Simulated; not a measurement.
# Layer-resolved density of states of Rb/Nb(110)

The density of states of Rb/Nb(110), projected onto the atoms of each layer (PBE-D3(BJ), 6 × 6 k-points in the plane). Symbols along the top name the layers, the dashed line is the Fermi level. The brightest or darkest 1 % of values share one colour.

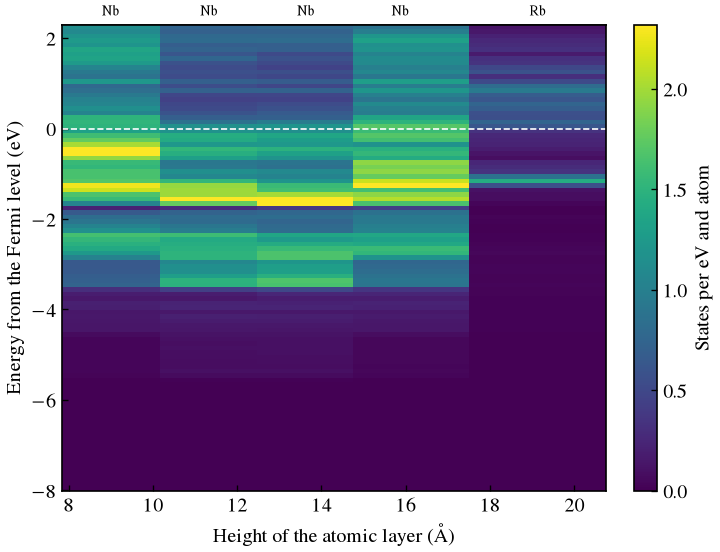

The filled Rb states in this window gather around −0.9 eV: 84 % of them lie within 0.75 eV of it. Within 1 eV of the Fermi level the Nb layer at 9.0 Å has the most states, 1.49 per eV and atom, and the Rb layer at 19.1 Å (one atom a cell, where full layers have four) the fewest, 0.47. There is one Rb atom to 30.8 Å² of surface. Rb sits on the upper face alone, in hollows; whether it would rather sit elsewhere isn't told here. The lower face is bare. Only some of the empty bands were computed, so the map stops below the last of them and may lack states near its top.

Run time: 9.6 min on 4 threads of Arm Neoverse N1, shared host (relaxation of atoms and DOS, PBE-D3(BJ), RbNb16, 17 atoms, k-mesh 6×6×1, cutoff 420 eV).
